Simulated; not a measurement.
**The 1T-PtS2 bilayer (AA) between two gates**

How do the bands of the 1T-PtS2 bilayer (AA) follow a displacement field between two gates?

Method: plane-wave DFT, PBE-D3(BJ), built-in PAW, in the first sound run; inputs show where later runs differ.

**1. The starting structure**

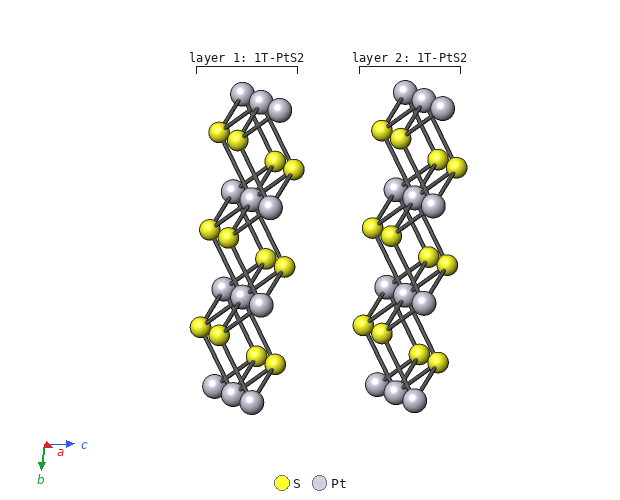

The cell as given, from the side, with the c axis across the page (sulfur yellow, platinum light grey). 2×3×1 cells are drawn. Some periodic images of atoms are drawn too.

The cell holds 6 atoms: 4 S and 2 Pt. Cell: a = 3.570 Å, b = 3.570 Å, c = 45.028 Å, α = 90.0°, β = 90.0°, γ = 120.0°. Regions: layer 1: 1T-PtS2, 3 atoms (2 S and 1 Pt); layer 2: 1T-PtS2, 3 atoms (2 S and 1 Pt). Vacuum lies along c.

As a file:

```cif
data_structure
_symmetry_space_group_name_H-M 'P 1'
_symmetry_Int_Tables_number 1
_cell_length_a 3.5700
_cell_length_b 3.5700
_cell_length_c 45.0282
_cell_angle_alpha 90.000
_cell_angle_beta 90.000
_cell_angle_gamma 120.000
_cell_volume 496.99
loop_
_atom_site_label
_atom_site_type_symbol
_atom_site_fract_x
_atom_site_fract_y
_atom_site_fract_z
_atom_site_occupancy
S1 S 0.66667 0.33333 0.42196 1
Pt2 Pt 0.00000 0.00000 0.44432 1
S3 S 0.33333 0.66667 0.46669 1
S4 S 0.66667 0.33333 0.53331 1
Pt5 Pt 0.00000 0.00000 0.55568 1
S6 S 0.33333 0.66667 0.57804 1
```

**2. Relaxation**

The starting cell is a guess, so the in-plane lattice and the atoms are relaxed first, with the slab cut off from its images along the normal.

Input file input.yaml:

```yaml
crystal:
  lattice:
    - [3.57, 0.0, 0.0]
    - [-1.785, 3.0917106915, 0.0]
    - [0.0, 0.0, 45.0281727883]
  atoms:
    - { symbol: S, position: [0.6666666667, 0.3333333333, 0.4219580503] }
    - { symbol: Pt, position: [0.0, 0.0, 0.4443227864] }
    - { symbol: S, position: [0.3333333333, 0.6666666667, 0.4666875224] }
    - { symbol: S, position: [0.6666666667, 0.3333333333, 0.5333124776] }
    - { symbol: Pt, position: [0.0, 0.0, 0.5556772136] }
    - { symbol: S, position: [0.3333333333, 0.6666666667, 0.5780419497] }
  periodic: [true, true, false]
kpoints:
  mp_grid: { grid: [12, 12, 1] }
hamiltonian:
  xc: pbe
  dispersion: d3bj
scf:
  occupations: { method: fermi_dirac, width: 0.05 }
  convergence: { dr2_threshold: 1.0e-09 }
relax:
  f_tol: 0.004
  max_steps: 90
  cell: {}
output:
  write_potential: true
  write_density: true
  volumetric_format: npy
```

Command:

```bash
dft run input.yaml --threads 4 --pin off --max-ram 8192MiB --backend cpu --events-out ev --progress --plain --runs-dir out
```

Numbers of over 12 decimals in the logs are rounded to 6 here.

Log:

```text
Warning: relax.cell: scf.convergence.dr2_threshold = 1e-9 eV is looser than the 2.06926043235e-10 eV advised for a relaxation that steers and ends on the stress (1e-10 eV for each atom of the cell: 6, times the square of relax.cell.stress_2d_tol = 0.05 N/m over 17.0 Å (the atoms' height at the walk's start and 5 Å past either face), 2.936e-2 GPa, over a crystal's default 0.05). What an SCF threshold leaves in a stress goes as its square root, and in the free energy as the threshold itself, and one threshold admits the most on a small cell: [figures from the program's tests cut] Set scf.convergence.dr2_threshold to 2.06926043235e-10 eV or tighter. [rest of the remark cut]
Engine: dft, aarch64-unknown-linux-gnu
Pseudopotentials: kind: paw
Pseudopotential: S, paw, valence charge 6, recommended cutoff 420 eV (normal), S.paw
Pseudopotential: Pt, paw, valence charge 18, recommended cutoff 420 eV (normal), Pt.paw
Functional definition: PBE
  parameter kappa = 0.804
  parameter beta = 0.066725
  exchange = pbe_x(kappa = kappa, mu = beta*pi^2/3)
  correlation = pbe_c(beta = beta)
Crystal: 6 atoms, lattice volume = 496.994 Å³
Basis set: ecut = 420 eV, 9541 PW (Γ), exchange–correlation on 48×48×640 points (8 copies of the dense FFT grid, shifted against one another)
Bands: 36, of which v1, the nominal top of the filled ones, is band 30 counted from 1 (29 counted from 0)
Symmetry: 12 space group operations
Space group: P-3m1 (ITA 164), of the structure as read, at distance tolerance 7.9e-5 Å
k-points: 19 of 144
Non-local potential: S, projectors of the file, l = 0: 2, l = 1: 2, l = 2: 2
Non-local potential: Pt, projectors of the file, l = 0: 3, l = 1: 2, l = 2: 2, l = 3: 1
PAW form: soft (Blöchl's): semilocal exchange-correlation on the pseudo side does not see the compensation charge
PAW one-centre angular grid: S, 110 points (default); XC on 64 Gauss nodes
PAW one-centre angular grid: Pt, 590 points (default); XC on 64 Gauss nodes
Initial density: superposition of atomic densities (neutral atoms: chi_scale 0, normalization atom), corrected by the library's trained network
Initial wavefunctions: pseudopotential atomic-orbital guess
Functional: x = pbe(κ = 0.804, μ = 0.219515), c = pbe(β = 0.066725)
SCF iter   1: F=—  HF=-28657.201654 eV  |F-HF|=—  |Δ(HF+E_count)|=         —  Δρ=2.17e-3  dr2=4.63e-2  ethr=1.77e-3  ⟨swp⟩=19.6  Hψ=5977  notcnv=0
preconditioner: auto → Resta (q_TF=auto, 1.918 Å⁻¹)  ε∞=2.4  [insulator: Δε(μ)=1.262 eV  Ē_g=9.336 eV  σ=0.050 eV  W_gap=1.00  n_scr=26 (ndim 8)  ℏωp=11.0 eV  f_vac=0.764  D(μ)=0.00/eV (n_scr^D=0)  ε∞_Penn≈2.4  vacuum switching on, ρ_ref=6.3e-3 e/Å³]
SCF iter   2: F=—  HF=-28657.191945 eV  |F-HF|=—  |Δ(HF+E_count)|=   9.71e-3  Δρ=1.15e-3  dr2=7.25e-3  ethr=7.72e-5  ⟨swp⟩=3.8  Hψ=1799  notcnv=0  defer=14
SCF iter   3: F=—  HF=-28657.191950 eV  |F-HF|=—  |Δ(HF+E_count)|=   4.79e-6  Δρ=5.44e-4  dr2=3.31e-3  ethr=1.21e-5  ⟨swp⟩=3.0  Hψ=1481  notcnv=0  defer=14
SCF iter   4: F=—  HF=-28657.191787 eV  |F-HF|=—  |Δ(HF+E_count)|=   1.63e-4  Δρ=2.27e-4  dr2=3.88e-4  ethr=5.52e-6  ⟨swp⟩=2.6  Hψ=1099  notcnv=0  defer=14
SCF iter   5: F=—  HF=-28657.191862 eV  |F-HF|=—  |Δ(HF+E_count)|=   7.50e-5  Δρ=1.28e-4  dr2=1.40e-4  ethr=6.46e-7  ⟨swp⟩=3.2  Hψ=1310  notcnv=0  defer=14
SCF iter   6: F=—  HF=-28657.191856 eV  |F-HF|=—  |Δ(HF+E_count)|=   6.77e-6  Δρ=3.37e-5  dr2=8.18e-6  ethr=2.33e-7  ⟨swp⟩=3.0  Hψ=1226  notcnv=0  defer=14
SCF iter   7: F=—  HF=-28657.191899 eV  |F-HF|=—  |Δ(HF+E_count)|=   4.36e-5  Δρ=7.54e-6  dr2=5.03e-7  ethr=1.36e-8  ⟨swp⟩=3.5  Hψ=1583  notcnv=0  defer=14
SCF iter   8: F=—  HF=-28657.192014 eV  |F-HF|=—  |Δ(HF+E_count)|=   1.15e-4  Δρ=2.41e-6  dr2=3.44e-8  ethr=8.39e-10  ⟨swp⟩=3.6  Hψ=1573  notcnv=0  defer=14
SCF iter   9: F=—  HF=-28657.192014 eV  |F-HF|=—  |Δ(HF+E_count)|=   3.63e-9  Δρ=4.57e-7  dr2=1.28e-9  ethr=5.74e-11  ⟨swp⟩=3.5  Hψ=1586  notcnv=0  defer=14
SCF iter  10: F=-28657.192014 eV  HF=-28657.192014 eV  |F-HF|=2.15e-10  |Δ(HF+E_count)|=  3.46e-10  Δρ=1.15e-7  dr2=4.26e-11  ethr=1.67e-12  ⟨swp⟩=12.4  Hψ=5995  notcnv=0
SCF 1 converged in 10 iterations: F = -28657.192014 eV  dr2 = 4.26e-11
  greatest PAW one-centre occupation: 1.000 electrons in one spin orbital (limit 2), on the Pt atom at site 4 (counted from 0), in its partial waves of l = 0
relax step   1: F+E_penalty+E_count = -28657.19201431 eV  Δ(F+E_penalty+E_count) = +0.000e0 eV  max|allowed force component| = 3.086e0 eV/Å  Δτ_max = 0.0000 Å  P = +19.442 N/m  Ω = 496.994 Å³  fix = [c, alpha, beta]  reactions: c +0.000 N/m  (10 SCF iters, accepted)
Crystal: 6 atoms, lattice volume = 500.470 Å³
Basis set: ecut = 420 eV, 9601 PW (Γ), exchange–correlation on 48×48×640 points (8 copies of the dense FFT grid, shifted against one another)
Initial density: handed on by an earlier stage of this run
Initial wavefunctions: those handed on with the density
iter 1 solved again at ethr=2.46e-4 eV; its pass at ethr=3.10e-3 eV (dr2=1.48e-1 eV) is discarded
SCF iter   1: F=—  HF=-28658.494776 eV  |F-HF|=—  |Δ(HF+E_count)|=         —  Δρ=7.74e-3  dr2=1.67e-1  ethr=2.46e-4  ⟨swp⟩=2.7  Hψ=5241  notcnv=0
eigensolver tolerance schedule calibrated: the retry pair's looser diagonalisation under-reported the residual by θ = 0.11 (0.10/decade); ethr = c·dr2/N_el runs at the constant in force after the calibration composes with the one it found (an armed cap, an earlier calibration), c = 9.4e-2
preconditioner: auto → Resta (q_TF=auto, 1.916 Å⁻¹)  ε∞=2.6  [insulator: Δε(μ)=0.850 eV  Ē_g=8.575 eV  σ=0.050 eV  W_gap=1.00  n_scr=26 (ndim 8)  ℏωp=11.0 eV  f_vac=0.757  D(μ)=0.00/eV (n_scr^D=0)  ε∞_Penn≈2.6  vacuum switching on, ρ_ref=5.3e-3 e/Å³]
SCF iter   2: F=—  HF=-28658.471317 eV  |F-HF|=—  |Δ(HF+E_count)|=   2.35e-2  Δρ=4.38e-3  dr2=7.16e-2  ethr=2.46e-4  ⟨swp⟩=2.7  Hψ=1184  notcnv=0
SCF iter   3: F=—  HF=-28658.467414 eV  |F-HF|=—  |Δ(HF+E_count)|=   3.90e-3  Δρ=2.26e-3  dr2=4.64e-2  ethr=1.12e-4  ⟨swp⟩=3.5  Hψ=1496  notcnv=0  defer=6
SCF iter   4: F=—  HF=-28658.464221 eV  |F-HF|=—  |Δ(HF+E_count)|=   3.19e-3  Δρ=9.10e-4  dr2=1.58e-2  ethr=7.25e-5  ⟨swp⟩=3.2  Hψ=1229  notcnv=0  defer=7
SCF iter   5: F=—  HF=-28658.462768 eV  |F-HF|=—  |Δ(HF+E_count)|=   1.45e-3  Δρ=3.56e-4  dr2=3.96e-4  ethr=2.47e-5  ⟨swp⟩=2.3  Hψ=1092  notcnv=0  defer=7
SCF iter   6: F=—  HF=-28658.462849 eV  |F-HF|=—  |Δ(HF+E_count)|=   8.12e-5  Δρ=1.40e-4  dr2=1.21e-4  ethr=6.19e-7  ⟨swp⟩=3.4  Hψ=1710  notcnv=0  defer=7
SCF iter   7: F=—  HF=-28658.462830 eV  |F-HF|=—  |Δ(HF+E_count)|=   1.99e-5  Δρ=5.93e-5  dr2=1.99e-5  ethr=1.89e-7  ⟨swp⟩=2.8  Hψ=1214  notcnv=0  defer=7
[...]
SCF iter   6: F=—  HF=-28658.503372 eV  |F-HF|=—  |Δ(HF+E_count)|=   6.22e-5  Δρ=1.70e-4  dr2=1.62e-4  ethr=1.43e-6  ⟨swp⟩=3.1  Hψ=1512  notcnv=0  defer=3
SCF iter   7: F=—  HF=-28658.503329 eV  |F-HF|=—  |Δ(HF+E_count)|=   4.30e-5  Δρ=3.91e-5  dr2=5.34e-6  ethr=2.70e-7  ⟨swp⟩=3.3  Hψ=1520  notcnv=0  defer=3
SCF iter   8: F=—  HF=-28658.503397 eV  |F-HF|=—  |Δ(HF+E_count)|=   6.80e-5  Δρ=1.38e-5  dr2=7.15e-7  ethr=8.90e-9  ⟨swp⟩=3.4  Hψ=1560  notcnv=0  defer=3
SCF iter   9: F=—  HF=-28658.503397 eV  |F-HF|=—  |Δ(HF+E_count)|=   2.95e-8  Δρ=3.11e-6  dr2=5.22e-8  ethr=1.19e-9  ⟨swp⟩=3.2  Hψ=1538  notcnv=0  defer=3
SCF iter  10: F=-28658.503397 eV  HF=-28658.503397 eV  |F-HF|=1.75e-10  |Δ(HF+E_count)|=  5.89e-10  Δρ=4.17e-7  dr2=8.80e-10  ethr=1.67e-12  ⟨swp⟩=11.3  Hψ=7220  notcnv=0
SCF 3 converged in 10 iterations: F = -28658.503397 eV  dr2 = 8.80e-10
relax step   3: F+E_penalty+E_count = -28658.50339739 eV  Δ(F+E_penalty+E_count) = -4.039e-2 eV  max|allowed force component| = 1.537e-1 eV/Å  Δτ_max = 0.1935 Å  P = +0.779 N/m  Ω = 491.467 Å³  energy of the carried Pulay correction = +3.028e-4 eV  fix = [c, alpha, beta]  reactions: c +0.000 N/m  (10 SCF iters, accepted)
[...]
relax step   4: F+E_penalty+E_count = -28658.50893697 eV  Δ(F+E_penalty+E_count) = -5.540e-3 eV  max|allowed force component| = 4.444e-2 eV/Å  Δτ_max = 0.0723 Å  P = +0.054 N/m  Ω = 494.108 Å³  energy of the carried Pulay correction = +1.577e-4 eV  fix = [c, alpha, beta]  reactions: c +0.000 N/m  (11 SCF iters, accepted)
[...]
relax step   5: F+E_penalty+E_count = -28658.50945750 eV  Δ(F+E_penalty+E_count) = -5.205e-4 eV  max|allowed force component| = 1.839e-2 eV/Å  Δτ_max = 0.0162 Å  P = +0.024 N/m  Ω = 494.127 Å³  energy of the carried Pulay correction = +1.567e-4 eV  fix = [c, alpha, beta]  reactions: c +0.000 N/m  (9 SCF iters, accepted)
[...]
relax step   6: F+E_penalty+E_count = -28658.50949497 eV  Δ(F+E_penalty+E_count) = -3.746e-5 eV  max|allowed force component| = 4.661e-4 eV/Å  Δτ_max = 0.0049 Å  P = -0.001 N/m  Ω = 494.249 Å³  energy of the carried Pulay correction = +1.499e-4 eV  fix = [c, alpha, beta]  reactions: c -0.000 N/m  (8 SCF iters, accepted)
Initial wavefunctions: pseudopotential atomic-orbital guess (no wavefunctions were taken with the density)
iter 1 solved again at ethr=9.77e-8 eV; its pass at ethr=3.10e-3 eV (dr2=5.86e-5 eV) is discarded
SCF iter   1: F=—  HF=-28658.509336 eV  |F-HF|=—  |Δ(HF+E_count)|=         —  Δρ=4.70e-6  dr2=1.90e-8  ethr=9.77e-8  ⟨swp⟩=6.5  Hψ=9040  notcnv=0
eigensolver tolerance schedule: the retry pair's looser diagonalisation over-reported the residual by 3091.41 of it (diagonalisation noise at 0.11 of the residual, at the tolerance the schedule requests for it); recorded, not acted on — ethr = c·dr2/N_el stays at c = 1.0e-1
preconditioner: auto → Resta (q_TF=auto, 1.920 Å⁻¹)  ε∞=2.7  [insulator: Δε(μ)=0.802 eV  Ē_g=8.543 eV  σ=0.050 eV  W_gap=1.00  n_scr=26 (ndim 8)  ℏωp=11.1 eV  f_vac=0.760  D(μ)=0.00/eV (n_scr^D=0)  ε∞_Penn≈2.7  vacuum switching on, ρ_ref=5.3e-3 e/Å³]
SCF iter   2: F=—  HF=-28658.509385 eV  |F-HF|=—  |Δ(HF+E_count)|=   4.90e-5  Δρ=2.27e-6  dr2=5.04e-9  ethr=3.16e-11  ⟨swp⟩=5.3  Hψ=2543  notcnv=0
SCF iter   3: F=—  HF=-28658.509385 eV  |F-HF|=—  |Δ(HF+E_count)|=   2.88e-9  Δρ=8.17e-7  dr2=1.08e-8  ethr=8.39e-12  ⟨swp⟩=2.6  Hψ=1340  notcnv=0
SCF iter   4: F=—  HF=-28658.509385 eV  |F-HF|=—  |Δ(HF+E_count)|=  7.20e-10  Δρ=3.21e-7  dr2=1.21e-9  ethr=8.39e-12  ⟨swp⟩=3.2  Hψ=1298  notcnv=0
SCF iter   5: F=-28658.509385 eV  HF=-28658.509385 eV  |F-HF|=8.00e-11  |Δ(HF+E_count)|=  7.28e-12  Δρ=1.02e-7  dr2=6.82e-11  ethr=1.67e-12  ⟨swp⟩=15.5  Hψ=5614  notcnv=0
SCF 7 converged in 5 iterations: F = -28658.509385 eV  dr2 = 6.82e-11
relax step   7: F+E_penalty+E_count = -28658.50938549 eV  Δ(F+E_penalty+E_count) = +1.095e-4 eV  max|allowed force component| = 4.678e-4 eV/Å  Δτ_max = 0.0000 Å  P = -0.009 N/m  Ω = 494.249 Å³  fix = [c, alpha, beta]  reactions: c -0.000 N/m  stress off target by 8.73e-3 N/m on what of the cell is left free  SCF on the basis re-selected at this cell (its energy is not comparable with the rows above)  (5 SCF iters)
basis re-selected at this cell: Δ(F+E_penalty+E_count) = +1.095e-4 eV, ΔP = -0.008 N/m vs the last step (what re-selecting the basis moved, of the pressure what is left beyond the Pulay correction that the steps carried, after the strain that the cell walked since its last selection, with what the two solves' SCF thresholds leave and, on support functions, any second-order correction that the steps lacked; it is no m [...]
WARN: The output density's exchange-correlation potential varies sharply where the density is thin. Do not read a vacuum level from v_tot or v_xc, or from such a field of the output density. On a cell that repeats whose density bears no net charge and no dipole along the vacuum's axis use v_es (v_loc + v_h of the components); under efield.dipole_correction with no amplitude use v_es + v_field, which holds any externa [...]
SCF converged after 5 iterations
Free energy (F): -28658.509385 eV
Harris-Foulkes:  -28658.509385 eV  (|F-HF|=8.00e-11)
Internal energy: -28658.509340 eV  (E = F + TS)
E sigma→0 (E₀):  -28658.509363 eV
Entropy (-TS):   -0.000045 eV (-0.008 meV/atom)
Fermi energy:    -5.135513 eV
--- Per-component energies (eV) ---
  E_band       = -1619.839527
  E_kinetic    = 1700.492269
  E_local      = -252544.401548  (includes V_loc(G=0)·N_el)
  E_nonlocal   = 510.493275
  E_hartree    = 125132.211745
  E_xc         = -911.975890
  E_vxc        = -955.497996  (∫ρ·V_xc dr)
  E_paw        = -21307.749292  (= ΣΔE_a)
  E_vpaw       = -595.351420  (= ΣTr[D̂ρ^β])
  E_aug_tail   = 0.000378  (compensation charges beyond the density's cutoff)
  E_ewald      = 118764.552050
  E_disp       = -2.132327  (pairwise vdW)
  E_smearing   = -0.000045  (= −TS)
  E_closure    = 0.000000  (closes the sum)
  Σ components = -28658.509385   (vs F -28658.509385, Δ=0.00e0)
--- Forces (eV/Å), atoms counted from 1 ---
  atom   1  S      0.00000000     0.00000000     0.00042835
  atom   2  Pt    -0.00000000    -0.00000000     0.00046784
  atom   3  S     -0.00000000    -0.00000000     0.00034356
  atom   4  S      0.00000000     0.00000000    -0.00034356
  atom   5  Pt     0.00000000     0.00000000    -0.00046784
  atom   6  S     -0.00000000    -0.00000000    -0.00042835
  max |Σ_I F_I| component: 5.42e-20 eV/Å
--- 2D stress c σ (N/m, compression-positive) ---
       -0.008726      -0.000000       0.000000
       -0.000000      -0.008726      -0.000000
        0.000000      -0.000000      -0.000000
  P = ½ c Tr σ = -0.0087 N/m
--- Band table (eV; the first three rows and the last of 19) ---
  k-point 0: bands = [... 26 lower, -6.8605, -6.6234, -6.6234, -5.7779, -3.4551, -3.4551, -2.9762, -2.9762, ... 2 higher]
  k-point 1: bands = [... 26 lower, -6.7483, -6.5795, -6.5285, -5.5557, -3.8276, -3.5886, -3.3923, -3.0698, ... 2 higher]
  k-point 2: bands = [... 26 lower, -6.6797, -6.5449, -6.4804, -5.6937, -4.2213, -4.0871, -3.8274, -3.2577, ... 2 higher]
  k-point 18: bands = [... 26 lower, -7.3542, -7.3542, -6.9876, -6.9876, -4.5550, -4.5550, -3.6397, -3.6397, ... 2 higher]
  the weakly bound empty levels are not read free of the cell's end (no_gap_told)
--- Relaxed structure (6 steps of the walk, 6 accepted, 1 SCFs on fresh bases) ---
  F+E_penalty+E_count = -28658.50938549 eV   max|allowed force component| = 4.678e-4 eV/Å   (the final SCF, on the basis selected at the relaxed cell)
  cell:  # Å, volume = 494.2492 Å³
    - [3.560127, 0.0, 0]
    - [-1.780063, 3.083160, 0]
    - [0, 0, 45.0281727883]
  atoms:
    - { symbol: S, position: [0.666667, 0.333333, 0.419724] }
    - { symbol: Pt, position: [0, 0, 0.447298] }
    - { symbol: S, position: [0.333333, 0.666667, 0.474167] }
    - { symbol: S, position: [0.666667, 0.333333, 0.525833] }
    - { symbol: Pt, position: [0, 0, 0.552702] }
    - { symbol: S, position: [0.333333, 0.666667, 0.580276] }
```

Elapsed: 45 s, on 4 threads of Arm Neoverse V1, shared host; peak memory 1 GiB.

Relaxation path:

```csv
step,energy less that of the first step (eV),largest force component (eV/Å),volume (Å³)
1,0.0000,3.0862,496.99
2,-1.2710,0.4155,500.47
3,-1.3114,0.1537,491.47
4,-1.3169,0.0444,494.11
5,-1.3174,0.0184,494.13
6,-1.3175,0.0005,494.25
7*,-1.3174,0.0005,494.25
```

Relaxation steps marked * repeat the geometry before them on a plane-wave basis chosen anew for their cell, so energy and pressure can jump there.

Forces are held to the 12 operations that the run works with; a distortion that breaks them can't arise in this run.

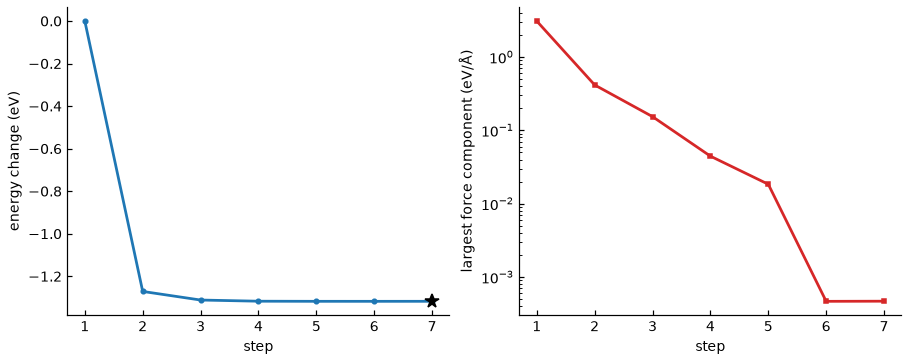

Energy and largest force along the relaxation. Stars mark steps on a basis chosen anew.

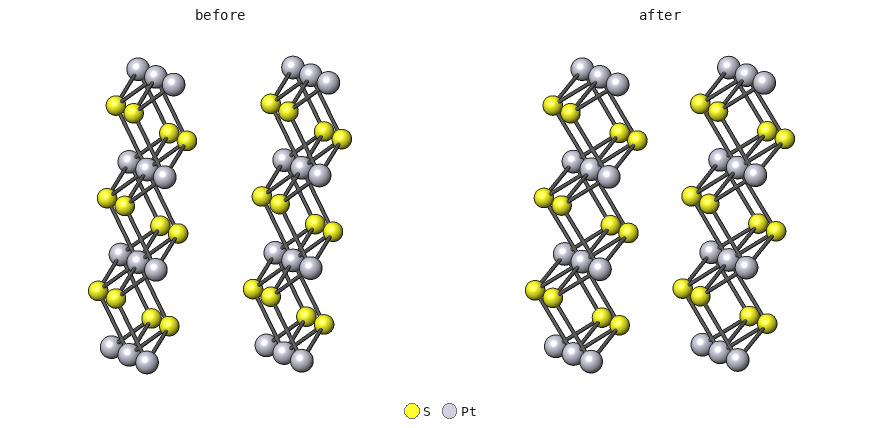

The structure before and after the relaxation, drawn at the same scale.

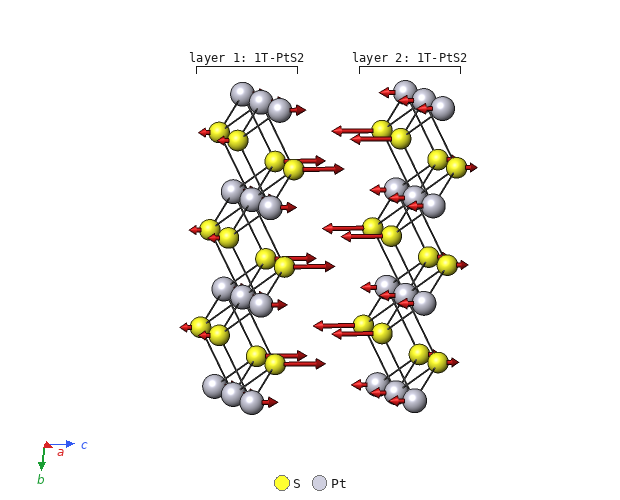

Displacements in the relaxation, exaggerated, measured against the changing cell; the longest in the cell stands for 0.34 Å. 2×3×1 cells are drawn. Some periodic images of atoms are drawn too.

```csv
cell as run,before,after,change
a (Å),3.570,3.560,-0.3 %
b (Å),3.570,3.560,-0.3 %
```

The atoms that moved most (Å, along periodic axes as changes of fractional coordinates times the final cell, across vacuum about the mean position):

```csv
atom,dx,dy,dz,length
S4,0.000,0.000,-0.337,0.337
S3,0.000,0.000,0.337,0.337
Pt2,0.000,0.000,0.134,0.134
Pt5,0.000,0.000,-0.134,0.134
S1,0.000,0.000,-0.101,0.101
S6,0.000,0.000,0.101,0.101
```

Final coordinates:

```xyz
6
Lattice="3.5601 0.0000 0.0000 -1.7801 3.0832 0.0000 0.0000 0.0000 45.0282" Properties=species:S:1:pos:R:3
S     1.7801    1.0277   18.8994
Pt    0.0000    0.0000   20.1410
S     0.0000    2.0554   21.3509
S     1.7801    1.0277   23.6773
Pt    0.0000    0.0000   24.8872
S     0.0000    2.0554   26.1288
```

The lattice constant a goes from 3.570 to 3.560 Å.

(Continued in part 2 of 3.)

[Logs are printed without paths, hosts, clocks, repeated set-up lines and the standing remarks that a program may print on its own settings, such as how far it seeks lower states.]

[Hosts, paths, dates, database ids (printed as entryN), source tags and the programs' standing remarks are cut or masked in the printed files.]

[Maps of the electrostatic potential energy from the program leave out the sawtooth potential of an applied field or a dipole correction, so their vacuum need not be flat; planar profiles and work functions include it.]
